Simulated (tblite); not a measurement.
**C7H8BrFO: geometry relaxation (part 1 of 2)**

The run: geometry relaxation of C7H8BrFO. Method and program: GFN2-xTB geometry optimisation, gas phase (tblite 0.8.0).

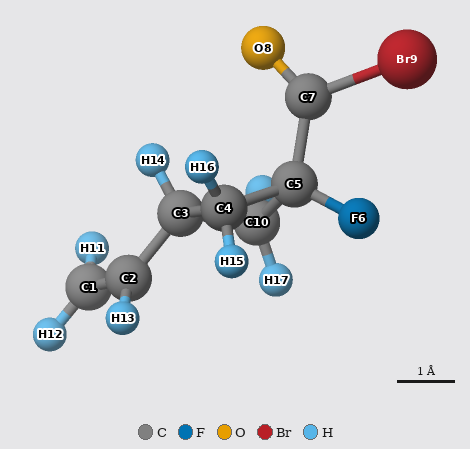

**Figure 1.** The input geometry (ball-and-stick view, seen at an oblique angle; atoms are numbered from 1 in the order of the input). Bond lengths as drawn: Br–C 1.93 Å, C–C 1.32 to 1.58 Å, C–F 1.36 Å, C–H 1.09 to 1.11 Å and C–O 1.23 Å.

## Input
```
{"job": {"kind": "relax", "xc": "GFN2-xTB", "basis": "xTB"}, "charge": 0, "multiplicity": 1}
C     -2.931300    -0.032300    -0.188900
C     -1.838000    -0.425500     0.438700
C     -0.562300     0.325200     0.288200
C      0.645000    -0.210400     1.057100
C      1.527700     0.087500    -0.170900
F      2.402300    -0.902800    -0.484500
C      2.284000     1.475200    -0.166100
O      1.821600     2.587000     0.076600
Br     4.174900     1.467000    -0.551200
C      0.213300     0.039900    -1.009000
H     -2.953900     0.843100    -0.833900
H     -3.876100    -0.577600    -0.071300
H     -1.863700    -1.304900     1.100800
H     -0.712500     1.403200     0.458900
H      0.607500    -1.278100     1.311600
H      0.895900     0.336100     1.987800
H      0.036000    -0.937800    -1.463600
H      0.120900     0.798400    -1.792200
```

The first line tells a small driver script what to run in tblite; the rest is the geometry in Å.

Machine: 1 CPU thread, shared host.

Run as:
```bash
OMP_NUM_THREADS=1 python <driver script> task.json out
```

## What the program printed
```
step      E/eV     max force
  0    -867.64675    3.359
  1    -867.74023    4.076
  2    -867.84826    0.856
  3    -867.89546    0.928
  4    -867.95486    0.725
  5    -867.97050    0.555
  6    -867.98433    0.315
  7    -867.99175    0.255
  8    -867.99842    0.208
  9    -868.00111    0.135
 10    -868.00310    0.108
 11    -868.00472    0.100
 12    -868.00623    0.086
 13    -868.00734    0.081
 14    -868.00832    0.071
 15    -868.00932    0.076
 16    -868.01033    0.072
 17    -868.01131    0.077
 18    -868.01230    0.069
 19    -868.01329    0.083
 20    -868.01409    0.068
 21    -868.01457    0.058
 22    -868.01487    0.042
 23    -868.01517    0.049
 24    -868.01553    0.064
 25    -868.01593    0.067
 26    -868.01638    0.063
 27    -868.01694    0.065
 28    -868.01770    0.071
 29    -868.01868    0.072
 30    -868.01989    0.090
 31    -868.02147    0.109
 32    -868.02384    0.121
 33    -868.02741    0.168
 34    -868.03181    0.172
 35    -868.03568    0.149
 36    -868.03797    0.148
 37    -868.03934    0.173
 38    -868.04171    0.134
 39    -868.04458    0.157
 40    -868.04835    0.145
 41    -868.04997    0.162
 42    -868.05126    0.097
 43    -868.05213    0.095
 44    -868.05307    0.069
 45    -868.05408    0.060
 46    -868.05464    0.057
 47    -868.05528    0.064
 48    -868.05598    0.084
 49    -868.05681    0.062
 50    -868.05708    0.129
 51    -868.05787    0.047
 52    -868.05817    0.040
 53    -868.05857    0.049
 54    -868.05890    0.052
 55    -868.05941    0.061
 56    -868.06000    0.062
 57    -868.06068    0.061
 58    -868.06148    0.055
 59    -868.06232    0.070
 60    -868.06228    0.149
 61    -868.06349    0.067
 62    -868.06385    0.042
 63    -868.06424    0.041
 64    -868.06451    0.041
 65    -868.06487    0.074
 66    -868.06528    0.060
 67    -868.06577    0.075
 68    -868.06631    0.063
 69    -868.06680    0.057
 70    -868.06718    0.060
 71    -868.06745    0.056
 72    -868.06766    0.053
 73    -868.06784    0.031
 74    -868.06799    0.020
 75    -868.06806    0.020
 76    -868.06817    0.029
 77    -868.06823    0.024
 78    -868.06830    0.022
 79    -868.06836    0.018
 80    -868.06841    0.019
 81    -868.06845    0.020
 82    -868.06849    0.014
 83    -868.06854    0.017
 84    -868.06860    0.021
 85    -868.06867    0.023
 86    -868.06875    0.020
 87    -868.06886    0.027
 88    -868.06902    0.031
 89    -868.06926    0.041
 90    -868.06961    0.062
 91    -868.07001    0.060
 92    -868.07044    0.046
 93    -868.07096    0.050
 94    -868.07170    0.056
 95    -868.07267    0.094
 96    -868.07361    0.080
 97    -868.07222    0.282
 98    -868.07502    0.066
 99    -868.07551    0.042
100    -868.07620    0.039
101    -868.07690    0.069
102    -868.07733    0.066
103    -868.07789    0.052
104    -868.07829    0.055
105    -868.07862    0.051
106    -868.07894    0.039
107    -868.07922    0.047
108    -868.07944    0.038
109    -868.07959    0.030
110    -868.07974    0.033
111    -868.07991    0.034
112    -868.08006    0.031
113    -868.08020    0.026
114    -868.08030    0.023
115    -868.08036    0.017
116    -868.08041    0.018
117    -868.08044    0.009
```

## Trajectory as extended XYZ (Å, eV, eV/Å), 12 of the 118 frames kept, from step=0 to step=117
```
18
Properties=species:S:1:pos:R:3:forces:R:3 step=0 energy=-867.64675
C    -2.9313   -0.0323   -0.1889   -0.7520  -0.2680   0.0230
C    -1.8380   -0.4255    0.4387   -0.4790  -0.0900   0.2790
C    -0.5623    0.3252    0.2882   -0.1230  -0.6210   0.1640
C     0.6450   -0.2104    1.0571    0.5620   0.8710   1.2560
C     1.5277    0.0875   -0.1709    0.0920   0.6700  -0.2980
F     2.4023   -0.9028   -0.4845    0.4030  -0.0760  -0.0450
C     2.2840    1.4752   -0.1661   -1.5760   1.8710   0.6900
O     1.8216    2.5870    0.0766    0.5190  -3.2690  -0.5720
Br    4.1749    1.4670   -0.5512   -0.1630  -0.4950  -0.0490
C     0.2133    0.0399   -1.0090    0.4970   1.1370  -0.5080
H    -2.9539    0.8431   -0.8339    0.0330  -0.3090   0.2250
H    -3.8761   -0.5776   -0.0713    0.5150   0.3460  -0.1660
H    -1.8637   -1.3049    1.1008    0.1540   0.4940  -0.4310
H    -0.7125    1.4032    0.4589    0.1130  -0.3700  -0.1630
H     0.6075   -1.2781    1.3116    0.0210   0.3010  -0.4150
H     0.8959    0.3361    1.9878    0.0060  -0.2080  -0.4110
H     0.0360   -0.9378   -1.4636    0.1200   0.0910   0.3730
H     0.1209    0.7984   -1.7922    0.0580  -0.0750   0.0470
18
Properties=species:S:1:pos:R:3:forces:R:3 step=11 energy=-868.00472
C    -2.9535   -0.0422   -0.1818    0.0020  -0.0060   0.0020
C    -1.8494   -0.4179    0.4365    0.0550   0.0390   0.0280
C    -0.5577    0.3236    0.2930    0.0380  -0.0270  -0.0350
C     0.6756   -0.1617    1.0758   -0.0170   0.0160   0.0650
C     1.5415    0.0963   -0.1750   -0.0770  -0.0610   0.0160
F     2.4254   -0.9021   -0.4826   -0.0260  -0.0150   0.0110
C     2.2179    1.4310   -0.1506    0.0250   0.0530   0.0000
O     1.7070    2.4744    0.0831   -0.0050  -0.0420  -0.0030
Br    4.1198    1.3590   -0.5545   -0.0050   0.0120   0.0040
C     0.2465    0.0970   -1.0106   -0.0520   0.0260  -0.0370
H    -2.9686    0.8241   -0.8201   -0.0120   0.0550  -0.0220
H    -3.8817   -0.5744   -0.0842   -0.0150  -0.0610   0.0150
H    -1.8429   -1.2907    1.0755    0.0410   0.0010  -0.0340
H    -0.7191    1.3952    0.4470    0.0220  -0.0910  -0.0140
H     0.6510   -1.2338    1.2662   -0.0300   0.0220   0.0450
H     0.9384    0.3725    1.9852    0.0380   0.0270  -0.0130
H     0.0893   -0.9000   -1.4194   -0.0350   0.0390  -0.0310
H     0.1518    0.8427   -1.7952    0.0530   0.0150   0.0040
18
Properties=species:S:1:pos:R:3:forces:R:3 step=21 energy=-868.01457
C    -2.9521   -0.0474   -0.1770   -0.0020  -0.0180  -0.0120
C    -1.8373   -0.4166    0.4262    0.0040   0.0170   0.0260
C    -0.5521    0.3321    0.2878   -0.0020  -0.0020  -0.0080
C     0.6738   -0.1529    1.0835   -0.0190   0.0090   0.0200
C     1.5367    0.0706   -0.1737   -0.0070   0.0090   0.0020
F     2.4140   -0.9326   -0.4753   -0.0020  -0.0120   0.0010
C     2.2104    1.4094   -0.1494    0.0560   0.0050  -0.0160
O     1.6878    2.4469    0.0836    0.0210  -0.0020   0.0000
Br    4.1116    1.3559   -0.5523   -0.0040  -0.0110   0.0020
C     0.2488    0.1060   -1.0178   -0.0140   0.0080  -0.0100
H    -2.9913    0.8291   -0.8021   -0.0060   0.0160   0.0130
H    -3.8659   -0.6059   -0.0798   -0.0110  -0.0160   0.0030
H    -1.8142   -1.3022    1.0465    0.0220  -0.0110  -0.0230
H    -0.7117    1.4013    0.4412   -0.0310  -0.0180  -0.0030
H     0.6300   -1.2138    1.3218   -0.0050  -0.0100  -0.0240
H     0.9559    0.4088    1.9709   -0.0140   0.0300  -0.0090
H     0.0581   -0.8691   -1.4607    0.0120  -0.0190   0.0200
H     0.1887    0.8735   -1.7851    0.0020   0.0240   0.0180
18
Properties=species:S:1:pos:R:3:forces:R:3 step=32 energy=-868.02384
C    -2.9684   -0.0783   -0.1491    0.0010  -0.0410  -0.0760
C    -1.8223   -0.4495    0.3922   -0.0990   0.0380   0.0590
C    -0.5708    0.3528    0.2744   -0.0190   0.0070   0.0240
C     0.6498   -0.1009    1.0900    0.0540  -0.0360  -0.0180
C     1.5306    0.0701   -0.1631    0.0660   0.0680   0.0040
F     2.3586   -0.9817   -0.4452    0.0180   0.0740   0.0210
C     2.2594    1.3814   -0.1534    0.0350  -0.0070  -0.0250
O     1.7693    2.4361    0.0737    0.0450  -0.0100  -0.0030
Br    4.1627    1.2744   -0.5663   -0.0990  -0.0620   0.0170
C     0.2504    0.1411   -1.0159    0.0690  -0.0200  -0.0370
H    -3.0565    0.8400   -0.7106   -0.0030  -0.0570   0.0710
H    -3.8553   -0.6849   -0.0818    0.0120   0.0270   0.0250
H    -1.7419   -1.3732    0.9500   -0.0290  -0.0160  -0.0640
H    -0.7784    1.4119    0.4215   -0.0110   0.0570   0.0090
H     0.6025   -1.1527    1.3573    0.0040  -0.0550   0.0720
H     0.9268    0.4964    1.9522    0.0020   0.0260   0.0750
H     0.0580   -0.8212   -1.4808   -0.0180  -0.0470  -0.0530
H     0.2167    0.9313   -1.7568   -0.0260   0.0530  -0.0990
18
Properties=species:S:1:pos:R:3:forces:R:3 step=43 energy=-868.05213
C    -3.0219   -0.2010   -0.0662    0.0110   0.0130   0.0300
C    -1.7897   -0.5369    0.2692    0.0170  -0.0160  -0.0040
C    -0.6320    0.4053    0.2317    0.0140  -0.0230  -0.0090
C     0.5826    0.0581    1.1176    0.0160  -0.0030  -0.0230
C     1.5052    0.1093   -0.1183    0.0270   0.0010   0.0070
F     2.2245   -1.0369   -0.3288   -0.0800  -0.0510   0.0050
C     2.4041    1.3078   -0.1608   -0.0020   0.0500   0.0320
O     2.0847    2.4313    0.0386   -0.0070  -0.0420  -0.0050
Br    4.2508    0.8901   -0.6082    0.0030   0.0380  -0.0010
C     0.2639    0.2525   -1.0228    0.0260   0.0010   0.0020
H    -3.2757    0.8085   -0.3503   -0.0060  -0.0540   0.0230
H    -3.8233   -0.9201   -0.0694    0.0020   0.0400   0.0020
H    -1.5528   -1.5593    0.5396   -0.0110   0.0540  -0.0250
H    -0.9650    1.4351    0.3669    0.0080  -0.0310  -0.0150
H     0.5506   -0.9495    1.5286   -0.0080   0.0150  -0.0130
H     0.8269    0.7664    1.9062   -0.0250   0.0060  -0.0240
H     0.0777   -0.6646   -1.5782    0.0150  -0.0070   0.0180
H     0.2809    1.0967   -1.7072   -0.0030   0.0100   0.0010
18
Properties=species:S:1:pos:R:3:forces:R:3 step=53 energy=-868.05857
C    -3.0355   -0.2582   -0.0117    0.0060  -0.0080   0.0290
C    -1.7695   -0.5672    0.1999    0.0030   0.0030  -0.0060
C    -0.6544    0.4235    0.1995    0.0140   0.0040  -0.0050
C     0.5482    0.1292    1.1227    0.0220   0.0030  -0.0080
C     1.4953    0.1153   -0.0956   -0.0140  -0.0270  -0.0110
F     2.1341   -1.0832   -0.2744    0.0140   0.0050   0.0050
C     2.4619    1.2576   -0.1544   -0.0150   0.0000   0.0270
O     2.1996    2.3975    0.0331   -0.0090   0.0360   0.0210
Br    4.2788    0.7497   -0.6211    0.0030  -0.0140  -0.0010
C     0.2804    0.3031   -1.0284    0.0000  -0.0020  -0.0220
H    -3.3576    0.7593   -0.1572    0.0120   0.0190   0.0080
H    -3.8050   -1.0096   -0.0476    0.0000  -0.0020   0.0140
H    -1.4735   -1.5997    0.3299    0.0160  -0.0040   0.0090
H    -1.0380    1.4355    0.3290   -0.0110  -0.0060  -0.0240
H     0.5230   -0.8447    1.6082   -0.0390   0.0130  -0.0270
H     0.7722    0.8988    1.8581   -0.0120  -0.0100  -0.0140
H     0.1080   -0.5896   -1.6259   -0.0070  -0.0020  -0.0040
H     0.3233    1.1756   -1.6758    0.0150  -0.0080   0.0090
```

The GFN2-xTB geometry optimisation behind this (18 atoms in its input) needed 0.87 s (wall time) on one thread of Arm Neoverse V2, with a peak memory of 0.18 GiB. The machine was shared, so the time is rough.
